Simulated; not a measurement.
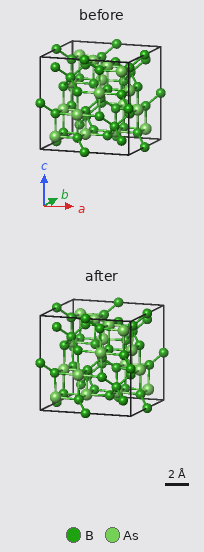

The structure of crystalline B₅As₂ (a generated structure, set up in Fd-3m) (coarse preliminary run) before (top) and after (bottom) a relaxation, at one scale.

Style: ball-and-stick. Shown: the conventional cell (4 times the calculation's cell), slightly off an axis. Lengths and directions refer to the drawn axes.

All numbers below come from DFT PBE, scalar-relativistic, plane waves, PAW. (plane-wave cutoff 420 eV; k-point mesh 4 × 4 × 4; occupations gaussian; smearing width 0.1 eV; no spin polarisation; cell and atoms relaxed; force threshold 0.04 eV/Å; at most 70 steps)

Describe what moved and what it gained.

Answer. After 3 accepted moves (4 points after the start) the energy has fallen by 112 meV per atom. Largest force component: 1.4 eV/Å at the start, 0.019 eV/Å at the end. Pressure: 14.85 GPa at the start and −0.13 GPa at the end. The SCF was repeated once at an unchanged geometry on a basis and grid sized afresh for the cell, which shifted the energy by 1.0 meV per atom at most. The largest moves relative to the cell, 0.13 Å, are those of B atoms. As stays in place. The drawn cell changes as follows: a = b = c 8.366 → 8.566 Å (+2.4 %); the volume changes by +7.3 %. Some distances before and after: As–B 2.087 → 2.213 Å, B–B 1.819 → 1.735 Å. Among the angles between lasting bonds that change: As–B–As 90.2° → 86.4°, B–As–B 89.8° → 93.5°, B–As–B 90.2° → 86.5°. The space group stays Fd-3m (No. 227). The run took 29 s on 1 thread of Arm Neoverse V1, on a shared host, peak memory 0.44 GiB.
